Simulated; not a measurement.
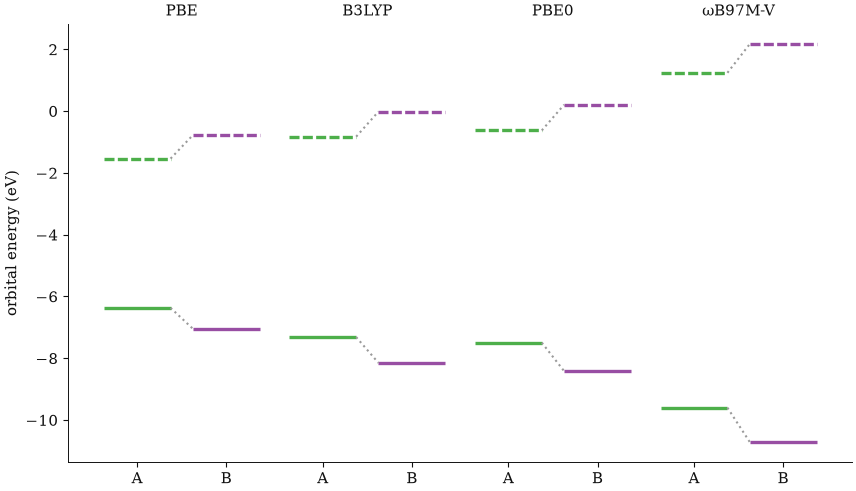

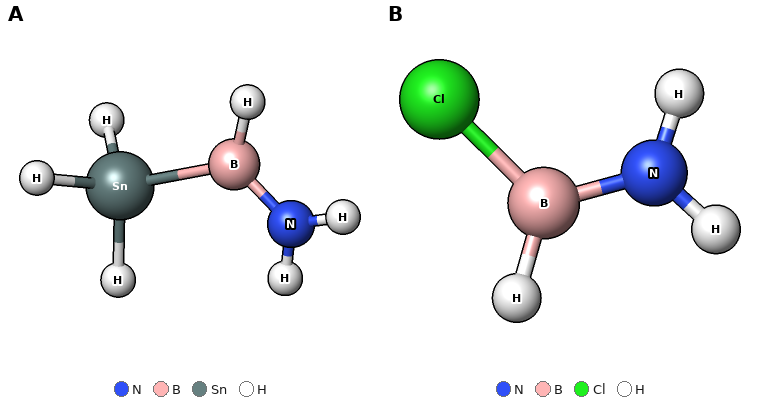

One change: A, BSnNH₆ (SMILES N[BH][SnH3]), becomes B, BNH₃Cl (SMILES NBCl). SnH₃ on B is replaced by Cl. HOMO (solid) and LUMO (dashed) computed in def2-TZVPP at PBE0-D4/def2-TZVP geometries, both minima by their frequencies, gas phase. Empty levels above zero depend strongly on the basis.

### What does the change do to HOMO and LUMO?

PBE: the HOMO falls by 0.67 eV, the LUMO rises by 0.76 eV, and the separation goes from 4.83 to 6.27 eV. B3LYP: the HOMO falls by 0.84 eV, the LUMO rises by 0.81 eV, and the separation goes from 6.49 to 8.14 eV. PBE0: the HOMO falls by 0.92 eV, the LUMO rises by 0.83 eV, and the separation goes from 6.87 to 8.62 eV. ωB97M-V: the HOMO falls by 1.11 eV, the LUMO rises by 0.93 eV, and the separation goes from 10.84 to 12.88 eV.

### Do the functionals agree on the effect?

They agree on the direction for both levels; the HOMO shift lies between −1.11 and −0.67 eV and the LUMO shift between 0.76 and 0.93 eV, while the separations themselves differ by up to 6.6 eV between functionals.

Known limits of this run: core potentials past krypton; spin-orbit coupling is left out, and with Sn it can shift these values.
